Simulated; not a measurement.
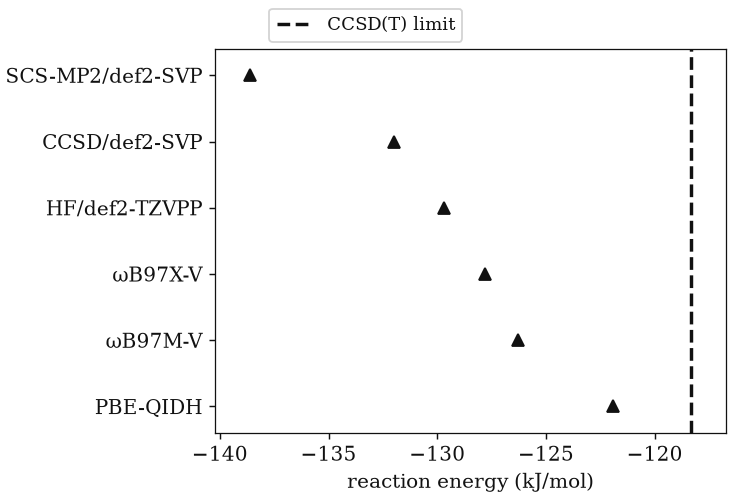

Electronic reaction energy of CH₆GeOSi ([CH3][Ge][O][SiH3]) [singlet] + H₂O (O) → GeSiH₄O₂ ([OH][Ge][O][SiH3]) [singlet] + CH₄ (C) (SMILES in brackets) at several levels (functionals in def2-TZVPP unless a basis is named), isolated molecules at PBE0-D4 triple-zeta geometries, minima by their frequencies, no zero-point or thermal terms. The line is frozen-core CCSD(T) at the basis limit (MP2 extrapolated from triple and quadruple zeta, plus CCSD(T) less MP2 in a smaller set). PBE-QIDH holds a correlation term that converges slowly with the basis, so part of the distance to the limit is basis error. No dispersion term is added to PBE-QIDH. The distance of SCS-MP2/def2-SVP and CCSD/def2-SVP to the limit includes basis error.

Q: What do zero-point energy and temperature add?

A: Zero-point change 4.6 kJ/mol; at 298.15 K and 1 bar the CCSD(T) limit plus thermal terms gives an enthalpy of reaction of −115.9 and a free energy of −110.1 kJ/mol (harmonic PBE0-D4 modes, ideal gas).

Q: Give the values.

A:
```tsv
level	kJ/mol	less CCSD(T) limit
SCS-MP2/def2-SVP	−138.6	−20.3
CCSD/def2-SVP	−132.0	−13.7
HF/def2-TZVPP	−129.7	−11.4
ωB97X-V	−127.8	−9.5
ωB97M-V	−126.3	−8.0
PBE-QIDH	−121.9	−3.6
CCSD(T) limit	−118.3	0.0
```

Note: no scalar relativity up to krypton; outer-core shells are correlated without core-valence functions, which makes the correlated values less sure; one conformer of each flexible molecule.
